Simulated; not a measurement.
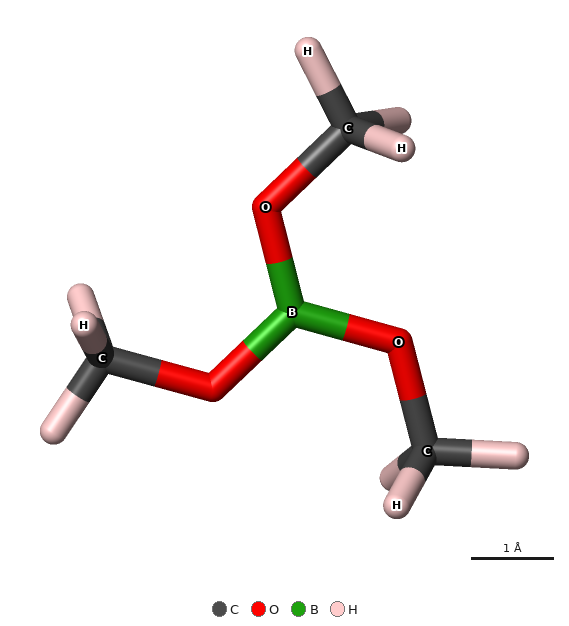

Fig. 1: The starting structure (stick view, seen at a tilt).

**Geometry relaxation of C₃H₉BO₃**

System: C₃H₉BO₃, SMILES COB(OC)OC.
Method: HF/3-21G, RHF.

The geometry comes from this level: PBE0-D4/def2-TZVP. Figures and captions count atoms from 1; the log counts them from 0 in places.

The input
```yaml
crystal:
  periodic: [false, false, false]
  atoms:
    - {symbol: C, position_ang: [0.495720, -0.646730, -2.262610]}
    - {symbol: O, position_ang: [-0.175840, 0.182850, -1.338690]}
    - {symbol: B, position_ang: [0.000140, 0.000100, 0.000000]}
    - {symbol: O, position_ang: [0.825800, -0.985800, 0.450290]}
    - {symbol: C, position_ang: [1.010960, -1.178550, 1.836440]}
    - {symbol: O, position_ang: [-0.650070, 0.802840, 0.888440]}
    - {symbol: C, position_ang: [-1.506700, 1.825270, 0.426170]}
    - {symbol: H, position_ang: [1.580410, -0.565040, -2.153520]}
    - {symbol: H, position_ang: [0.214930, -1.695090, -2.131270]}
    - {symbol: H, position_ang: [0.211110, -0.322610, -3.263990]}
    - {symbol: H, position_ang: [1.432620, -0.286900, 2.307940]}
    - {symbol: H, position_ang: [0.066710, -1.416360, 2.333400]}
    - {symbol: H, position_ang: [1.702440, -2.011880, 1.963760]}
    - {symbol: H, position_ang: [-0.965900, 2.546210, -0.192620]}
    - {symbol: H, position_ang: [-2.330740, 1.415550, -0.163930]}
    - {symbol: H, position_ang: [-1.911590, 2.336140, 1.300180]}
basis:
  gaussian:
    orbitals: 3-21G.json
hamiltonian:
  xc: hf
relax:
  f_tol: 0.002
output:
  orbitals: {seedname: orbitals}
```

Run on 1 thread of Intel Xeon @ 2.50GHz (Skylake/Cascade Lake), 12 GiB of memory available, shared host.

Command:
```bash
dft run job.yaml --threads 1 --pin off --max-ram 3480MiB --events-out events.jsonl --progress --plain --runs-dir runs
```

Output
```
The last accepted step is kept in runs//last_step.txt (removed where the run ends without a failure and the disk answers)
Functional definition: HF
  name "HF"
  exchange = exact_x
  correlation = 0
1011 factors; integrals over basis functions are off by at most 5.2e-4 eV
mean field evaluation 1: about -9962.4090 eV, gradient 3.7e1 eV
mean field evaluation 2: about -9962.8556 eV, gradient 3.7e1 eV
mean field evaluation 4: about -9965.6560 eV, gradient 3.1e0 eV
mean field evaluation 8: about -9965.6869 eV, gradient 8.7e-2 eV
mean field -9965.68697634 eV, -366.2322413951 hartree, gradient 3.1e-5 eV, S^2 0.000000; 0 other end points of the search recorded, 0 dependent functions left out
the calculation of the forces begins
reference -9965.68697634 eV, -366.2322413951 hartree; 28, 28 occupied and 53, 53 virtual orbitals, 1011 factors
relax step   1: F+E_penalty+E_count = -9965.68697634 eV  Δ(F+E_penalty+E_count) = +0.000e0 eV  max|allowed force component| = 1.507e0 eV/Å  Δτ_max = 0.0000 Å  (34 SCF iters, accepted)
these checks for a lower state are left out or cut short: starts, cluster_reference, orbital_swaps, neighbouring_geometries, increment
1011 factors; integrals over basis functions are off by at most 5.3e-4 eV
mean field evaluation 16: about -9965.7917 eV, gradient 2.3e-3 eV
mean field -9965.79168022 eV, -366.2360891920 hartree, gradient 8.1e-6 eV, S^2 0.000000; 0 other end points of the search recorded, 0 dependent functions left out
the calculation of the forces begins
reference -9965.79168022 eV, -366.2360891920 hartree; 28, 28 occupied and 53, 53 virtual orbitals, 1011 factors
relax step   2: F+E_penalty+E_count = -9965.79168022 eV  Δ(F+E_penalty+E_count) = -1.047e-1 eV  max|allowed force component| = 6.108e-1 eV/Å  Δτ_max = 0.0555 Å  (35 SCF iters, accepted)
these checks for a lower state are left out or cut short: starts, cluster_reference, orbital_swaps, neighbouring_geometries, increment
1011 factors; integrals over basis functions are off by at most 5.4e-4 eV
mean field -9965.80582890 eV, -366.2366091464 hartree, gradient 8.3e-6 eV, S^2 0.000000; 0 other end points of the search recorded, 0 dependent functions left out
the calculation of the forces begins
reference -9965.80582890 eV, -366.2366091464 hartree; 28, 28 occupied and 53, 53 virtual orbitals, 1011 factors
relax step   3: F+E_penalty+E_count = -9965.80582890 eV  Δ(F+E_penalty+E_count) = -1.415e-2 eV  max|allowed force component| = 7.152e-2 eV/Å  Δτ_max = 0.0233 Å  (35 SCF iters, accepted)
these checks for a lower state are left out or cut short: starts, cluster_reference, orbital_swaps, neighbouring_geometries, increment
1011 factors; integrals over basis functions are off by at most 5.4e-4 eV
mean field evaluation 32: about -9965.2788 eV, gradient 3.7e-3 eV
mean field -9965.80603414 eV, -366.2366166886 hartree, gradient 8.4e-6 eV, S^2 0.000000; 0 other end points of the search recorded, 0 dependent functions left out
the calculation of the forces begins
reference -9965.80603414 eV, -366.2366166886 hartree; 28, 28 occupied and 53, 53 virtual orbitals, 1011 factors
relax step   4: F+E_penalty+E_count = -9965.80603414 eV  Δ(F+E_penalty+E_count) = -2.052e-4 eV  max|allowed force component| = 1.837e-2 eV/Å  Δτ_max = 0.0022 Å  (35 SCF iters, accepted)
these checks for a lower state are left out or cut short: starts, cluster_reference, orbital_swaps, neighbouring_geometries, increment
1011 factors; integrals over basis functions are off by at most 5.4e-4 eV
mean field -9965.80605676 eV, -366.2366175198 hartree, gradient 8.4e-6 eV, S^2 0.000000; 0 other end points of the search recorded, 0 dependent functions left out
the calculation of the forces begins
reference -9965.80605676 eV, -366.2366175198 hartree; 28, 28 occupied and 53, 53 virtual orbitals, 1011 factors
relax step   5: F+E_penalty+E_count = -9965.80605676 eV  Δ(F+E_penalty+E_count) = -2.262e-5 eV  max|allowed force component| = 3.168e-3 eV/Å  Δτ_max = 0.0014 Å  (35 SCF iters, accepted)
these checks for a lower state are left out or cut short: starts, cluster_reference, orbital_swaps, neighbouring_geometries, increment
1011 factors; integrals over basis functions are off by at most 5.4e-4 eV
mean field -9965.80605745 eV, -366.2366175453 hartree, gradient 8.4e-6 eV, S^2 0.000000; 0 other end points of the search recorded, 0 dependent functions left out
the calculation of the forces begins
reference -9965.80605745 eV, -366.2366175453 hartree; 28, 28 occupied and 53, 53 virtual orbitals, 1011 factors
relax step   6: F+E_penalty+E_count = -9965.80605745 eV  Δ(F+E_penalty+E_count) = -6.935e-7 eV  max|allowed force component| = 1.221e-3 eV/Å  Δτ_max = 0.0001 Å  (35 SCF iters, accepted)
1011 factors; integrals over basis functions are off by at most 5.4e-4 eV
mean field evaluation 64: about -9965.8061 eV, gradient 1.8e-4 eV
```

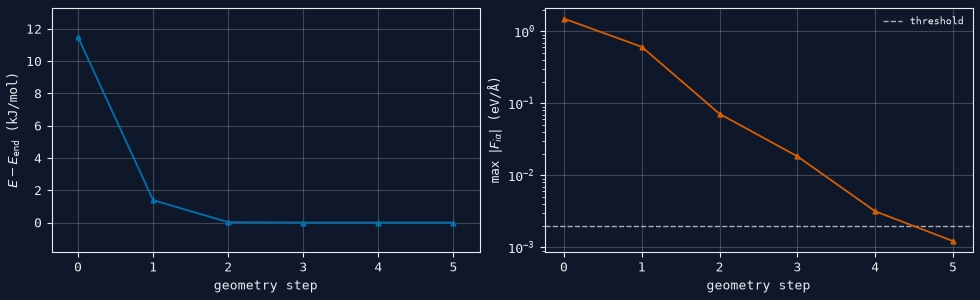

Fig. 2: Progress of the relaxation, step by step (the first geometry is step 0 here and step 1 in the log).

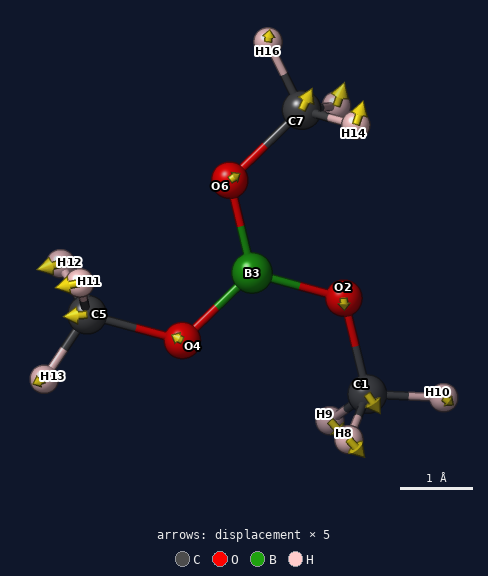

Fig. 3: The starting structure with the displacements as yellow arrows, magnified 5 times (ball-and-stick view, seen at a tilt). The two geometries are laid on each other by the best rigid fit. The largest moves after the best rigid fit, 0.074 Å, are those of H8, H9, H11, H12, H14 and H15. Largest moves by element: H 0.074 Å, C 0.071 Å, O 0.037 Å. B stays in place. Among the contacts that change: C1–O2 1.412 → 1.442 Å, B3–O4 1.363 → 1.375 Å, C1–H10 1.090 → 1.078 Å. Among the angles that change: B3–O6–C7 120.2° → 122.9°. The energy falls by 11.5 kJ/mol in 5 geometry steps. The largest force component goes from 1.5 to 0.0012 eV/Å. (Atoms are counted from 1 in the order of the input.)

```
mean field -9965.80605745 eV, -366.2366175453 hartree, gradient 8.4e-6 eV, S^2 0.000000; 1 other end points of the search recorded, 0 dependent functions left out
the calculation of the forces begins
reference -9965.80605745 eV, -366.2366175453 hartree; 28, 28 occupied and 53, 53 virtual orbitals, 1011 factors
Total energy: -9965.80605745 eV, -366.2366175453 hartree
Atom 0 at     0.517092    -0.673763    -2.324703 Å, force     0.000301    -0.000357    -0.000253 eV/Å
Atom 1 at    -0.155258     0.157771    -1.357079 Å, force    -0.000598     0.000909    -0.000582 eV/Å
Atom 2 at    -0.000010    -0.000009     0.000001 Å, force    -0.000310    -0.000260     0.000009 eV/Å
Atom 3 at     0.826025    -0.985210     0.487552 Å, force     0.000821    -0.000663    -0.000654 eV/Å
Atom 4 at     1.034975    -1.206124     1.897281 Å, force    -0.000039    -0.000019     0.000528 eV/Å
Atom 5 at    -0.670782     0.827425     0.869528 Å, force     0.000120     0.000045     0.001221 eV/Å
Atom 6 at    -1.552052     1.879900     0.427419 Å, force    -0.000286     0.000351    -0.000274 eV/Å
Atom 7 at     1.590094    -0.591757    -2.221563 Å, force     0.000076    -0.000067     0.000042 eV/Å
Atom 8 at     0.237162    -1.710507    -2.200119 Å, force     0.000011    -0.000083     0.000033 eV/Å
Atom 9 at     0.215601    -0.327948    -3.300569 Å, force     0.000015     0.000020     0.000007 eV/Å
Atom 10 at     1.456013    -0.327173     2.365136 Å, force    -0.000001     0.000067     0.000059 eV/Å
Atom 11 at     0.103309    -1.446120     2.390334 Å, force    -0.000076     0.000064     0.000053 eV/Å
Atom 12 at     1.720879    -2.033225     1.988057 Å, force    -0.000010    -0.000002    -0.000008 eV/Å
Atom 13 at    -1.018786     2.596468    -0.181556 Å, force    -0.000004     0.000014    -0.000112 eV/Å
Atom 14 at    -2.370705     1.476674    -0.152185 Å, force    -0.000047    -0.000027    -0.000070 eV/Å
Atom 15 at    -1.933558     2.363598     1.312454 Å, force     0.000026     0.000009     0.000002 eV/Å
Dipole moment:     0.000059     0.000048    -0.000003 e Å
```

Trajectory as extended XYZ (Å, eV, eV/Å), 6 frames, from step=1 to step=6
```
16
Properties=species:S:1:pos:R:3:forces:R:3 step=1 energy=-9965.68698
C     0.4957   -0.6467   -2.2626    0.6181  -0.7733  -1.3008
O    -0.1758    0.1829   -1.3387   -0.3948   0.4825   0.1991
B     0.0001    0.0001    0.0000   -0.0032  -0.0025   0.0007
O     0.8258   -0.9858    0.4503    0.0829  -0.1119  -0.6396
C     1.0110   -1.1785    1.8364    0.4189  -0.4725   1.5070
O    -0.6501    0.8028    0.8884    0.3149  -0.3677   0.4398
C    -1.5067    1.8253    0.4262   -1.0367   1.2459  -0.2062
H     1.5804   -0.5650   -2.1535   -0.4033  -0.0727  -0.0414
H     0.2149   -1.6951   -2.1313    0.1459   0.3818  -0.0502
H     0.2111   -0.3226   -3.2640    0.1135  -0.1303   0.3522
H     1.4326   -0.2869    2.3079   -0.1868  -0.3366  -0.1460
H     0.0667   -1.4164    2.3334    0.3625   0.1177  -0.1565
H     1.7024   -2.0119    1.9638   -0.2494   0.3012  -0.0263
H    -0.9659    2.5462   -0.1926   -0.2332  -0.2722   0.2029
H    -2.3307    1.4156   -0.1639    0.3154   0.1823   0.1912
H    -1.9116    2.3361    1.3002    0.1352  -0.1717  -0.3257
16
Properties=species:S:1:pos:R:3:forces:R:3 step=2 energy=-9965.79168
C     0.5078   -0.6621   -2.3056    0.2723  -0.3385  -0.4695
O    -0.1635    0.1677   -1.3522   -0.1044   0.1254   0.0931
B    -0.0002   -0.0002    0.0000    0.0037   0.0033   0.0002
O     0.8273   -0.9870    0.4739   -0.0027  -0.0035  -0.1879
C     1.0289   -1.1993    1.8749    0.1276  -0.1401   0.6108
O    -0.6638    0.8193    0.8783    0.1033  -0.1250   0.0946
C    -1.5366    1.8615    0.4307   -0.3996   0.4787  -0.1413
H     1.5847   -0.5868   -2.2042   -0.1036   0.0366   0.0288
H     0.2341   -1.7042   -2.1825   -0.0160   0.1090   0.0271
H     0.2182   -0.3313   -3.2940   -0.0158   0.0216   0.1312
H     1.4473   -0.3191    2.3504   -0.0303  -0.0547  -0.0949
H     0.0968   -1.4366    2.3755    0.0573   0.0176  -0.0962
H     1.7160   -2.0271    1.9885   -0.0649   0.0763  -0.0887
H    -1.0077    2.5814   -0.1840    0.0027  -0.0906   0.0685
H    -2.3576    1.4632   -0.1552    0.0899  -0.0179   0.0666
H    -1.9315    2.3607    1.3055    0.0804  -0.0982  -0.0425
16
Properties=species:S:1:pos:R:3:forces:R:3 step=3 energy=-9965.80583
C     0.5164   -0.6731   -2.3243    0.0336  -0.0415  -0.0419
O    -0.1552    0.1577   -1.3579   -0.0130   0.0234   0.0715
B     0.0005    0.0004    0.0000   -0.0094  -0.0077   0.0002
O     0.8264   -0.9857    0.4881   -0.0287   0.0396  -0.0586
C     1.0350   -1.2063    1.8963    0.0068  -0.0068   0.0671
O    -0.6712    0.8280    0.8698    0.0508  -0.0555  -0.0131
C    -1.5515    1.8793    0.4281   -0.0405   0.0481  -0.0253
H     1.5896   -0.5914   -2.2225    0.0013   0.0052   0.0049
H     0.2380   -1.7103   -2.2000   -0.0055   0.0001   0.0057
H     0.2155   -0.3293   -3.3011   -0.0073   0.0090   0.0016
H     1.4563   -0.3280    2.3652    0.0015   0.0047  -0.0053
H     0.1038   -1.4457    2.3905   -0.0053  -0.0003  -0.0058
H     1.7204   -2.0335    1.9892    0.0027  -0.0034  -0.0109
H    -1.0191    2.5969   -0.1806    0.0070  -0.0018   0.0002
H    -2.3701    1.4773   -0.1526    0.0010  -0.0078   0.0004
H    -1.9349    2.3638    1.3118    0.0048  -0.0054   0.0092
16
Properties=species:S:1:pos:R:3:forces:R:3 step=4 energy=-9965.80603
C     0.5173   -0.6738   -2.3250    0.0029  -0.0036  -0.0036
O    -0.1550    0.1574   -1.3572   -0.0073  -0.0032   0.0001
B    -0.0012   -0.0010    0.0000    0.0184   0.0153  -0.0003
O     0.8259   -0.9851    0.4880   -0.0051  -0.0057  -0.0018
C     1.0352   -1.2062    1.8976    0.0005  -0.0006   0.0058
O    -0.6710    0.8277    0.8691   -0.0052  -0.0057   0.0020
C    -1.5522    1.8803    0.4274   -0.0034   0.0042  -0.0022
H     1.5904   -0.5922   -2.2221   -0.0024   0.0013   0.0024
H     0.2373   -1.7107   -2.2011   -0.0004   0.0018   0.0009
H     0.2159   -0.3276   -3.3009   -0.0004   0.0002   0.0019
H     1.4559   -0.3273    2.3659   -0.0013  -0.0001  -0.0034
H     0.1038   -1.4470    2.3910    0.0006   0.0006  -0.0019
H     1.7216   -2.0330    1.9882   -0.0011   0.0010  -0.0013
H    -1.0192    2.5970   -0.1817    0.0014  -0.0032   0.0010
H    -2.3713    1.4775   -0.1519    0.0017  -0.0007   0.0009
H    -1.9333    2.3641    1.3126    0.0010  -0.0015  -0.0007
16
Properties=species:S:1:pos:R:3:forces:R:3 step=5 energy=-9965.80606
C     0.5171   -0.6738   -2.3247    0.0005  -0.0002   0.0001
O    -0.1552    0.1577   -1.3571   -0.0019   0.0017  -0.0020
B    -0.0001   -0.0001    0.0000    0.0004   0.0003   0.0000
O     0.8260   -0.9852    0.4876    0.0017  -0.0024  -0.0012
C     1.0350   -1.2061    1.8973    0.0000   0.0003   0.0003
O    -0.6708    0.8274    0.8694   -0.0005   0.0002   0.0032
C    -1.5521    1.8799    0.4274    0.0001   0.0003  -0.0004
H     1.5901   -0.5917   -2.2216    0.0012  -0.0003   0.0001
H     0.2372   -1.7105   -2.2002   -0.0001  -0.0011   0.0002
H     0.2156   -0.3280   -3.3006   -0.0004   0.0005  -0.0006
H     1.4560   -0.3272    2.3652    0.0002   0.0009   0.0007
H     0.1034   -1.4462    2.3904   -0.0010   0.0000   0.0006
H     1.7209   -2.0332    1.9881    0.0005  -0.0007  -0.0003
H    -1.0188    2.5965   -0.1815    0.0003   0.0007  -0.0009
H    -2.3707    1.4768   -0.1522   -0.0007  -0.0004  -0.0007
H    -1.9336    2.3636    1.3124   -0.0001   0.0001   0.0009
16
Properties=species:S:1:pos:R:3:forces:R:3 step=6 energy=-9965.80606
C     0.5171   -0.6738   -2.3247    0.0003  -0.0004  -0.0003
O    -0.1553    0.1578   -1.3571   -0.0006   0.0009  -0.0006
B     0.0000    0.0000    0.0000   -0.0003  -0.0003   0.0000
O     0.8260   -0.9852    0.4876    0.0008  -0.0007  -0.0007
C     1.0350   -1.2061    1.8973    0.0000   0.0000   0.0005
O    -0.6708    0.8274    0.8695    0.0001   0.0000   0.0012
C    -1.5521    1.8799    0.4274   -0.0003   0.0004  -0.0003
H     1.5901   -0.5918   -2.2216    0.0001  -0.0001   0.0000
H     0.2372   -1.7105   -2.2001    0.0000  -0.0001   0.0000
H     0.2156   -0.3279   -3.3006    0.0000   0.0000   0.0000
H     1.4560   -0.3272    2.3651    0.0000   0.0001   0.0001
H     0.1033   -1.4461    2.3903   -0.0001   0.0001   0.0001
H     1.7209   -2.0332    1.9881    0.0000   0.0000   0.0000
H    -1.0188    2.5965   -0.1816    0.0000   0.0000  -0.0001
H    -2.3707    1.4767   -0.1522    0.0000   0.0000  -0.0001
H    -1.9336    2.3636    1.3125    0.0000   0.0000   0.0000
```

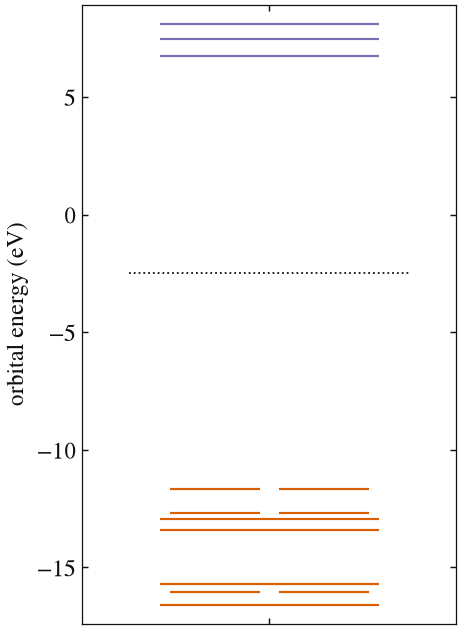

Fig. 4: Orbital energies near the frontier; the dotted line parts filled from empty levels, and levels within 0.02 eV of each other stand side by side. Highest filled −11.68 eV, lowest empty 6.75 eV, 18.43 eV apart.

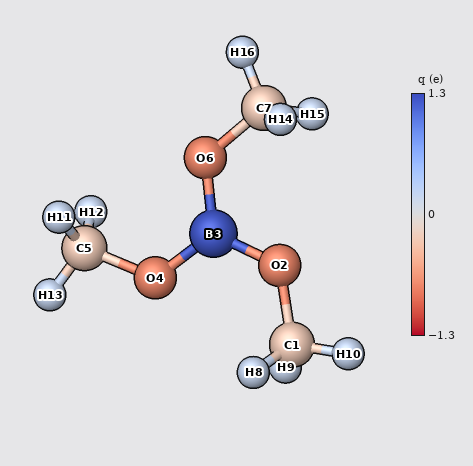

Fig. 5: Mulliken charges, as the colour of each atom (ball-and-stick view, seen at a tilt; atoms are numbered from 1 in the order of the input). By element: C −0.25, O −0.75, B +1.21 and H +0.20 to +0.21 e.

Results in brief

```tsv
quantity	value
outcome	converged
total energy	−366.236618 hartree
basis functions	81
largest force	0.001 eV/Å
SCF solution under orbital rotations	stable
HOMO	−11.68 eV
LUMO	6.75 eV
dipole moment	0.00 D
wall time	24 s
peak memory	0.19 GiB
```
